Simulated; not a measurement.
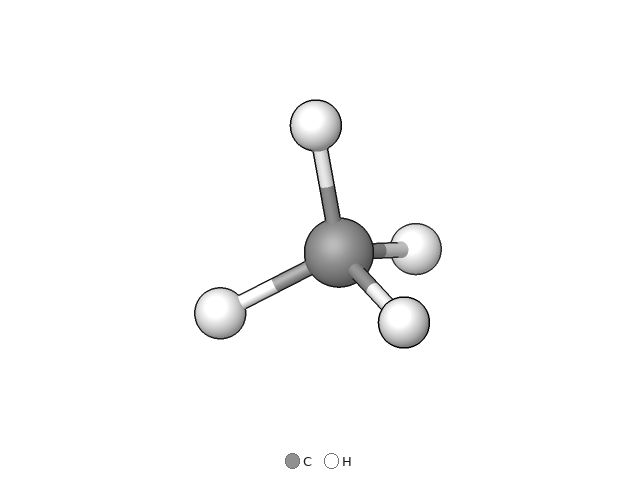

Ball-and-stick drawing of a structure. Every bond is drawn as one stick, whatever its order.

> Which formula does it have?

CH4, 5 atoms: 1 carbon and 4 hydrogen.

> Which point group does it belong to?

Td.

The parts below concern this one geometry. Atoms keep their numbers from picture to picture. Computed geometry: PBE0-D4/def2-TZVP optimisation.

### Geometry

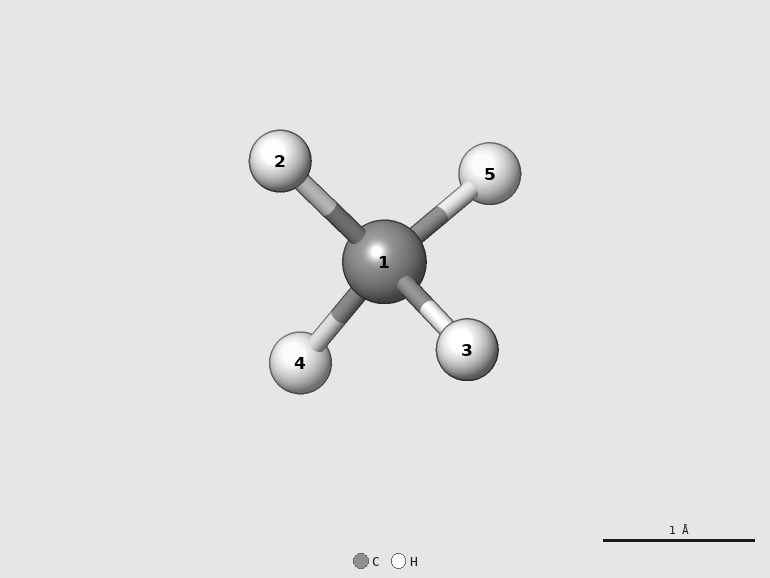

Numbered structure.

Give the bond lengths.

```tsv
bond	length (Å)
C1–H2	1.090
C1–H3	1.090
C1–H4	1.090
C1–H5	1.090
```

### Electronic properties

Properties computed with RKS PBE0-D4/def2-TZVPP.

> Give the HOMO–LUMO gap at this level.

12.68 eV.

> What is the HOMO energy (Kohn–Sham orbital)?

−10.98 eV.

### Vibrations

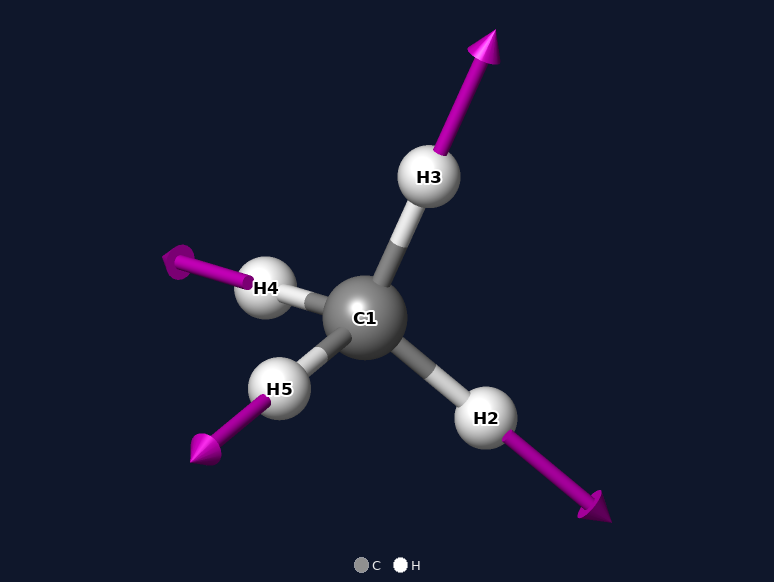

The arrows show one normal mode. Harmonic vibrations computed with RKS PBE0-D4/def2-TZVP at a stationary point of the same level.

> Describe the motion.

Mostly in-phase stretching of 4 C–H bonds.

> At what wavenumber does it lie?

3047 cm⁻¹; it is mode 6 of 9 counted from the lowest.

### Charges

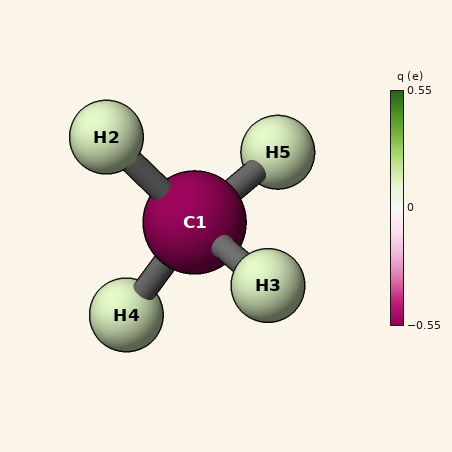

Atoms are coloured by their Mulliken charges. Properties computed with RKS PBE0-D4/def2-TZVP.

Give the Mulliken charges atom by atom.

| atom | value (e) |
| --- | --- |
| C1 | −0.53 |
| H2 | 0.13 |
| H3 | 0.13 |
| H4 | 0.13 |
| H5 | 0.13 |

Mulliken values depend strongly on the basis set and can even reverse the polarity of a bond.

Wall times with 5 atoms in the input: PBE0-D4/def2-TZVPP, 0.25 s; PBE0-D4/def2-TZVP relaxation, 0.6 s; PBE0-D4/def2-TZVP vibrational analysis, 2.1 s. They ran on 4 threads of AMD EPYC 7R13. Launch command: `dft run in.yaml --threads 4 --pin off --events-out ev --progress --plain --max-ram 66560MiB --backend cpu`. Each time covers all that its run computed. The hosts were shared with other jobs. The program was a development build.
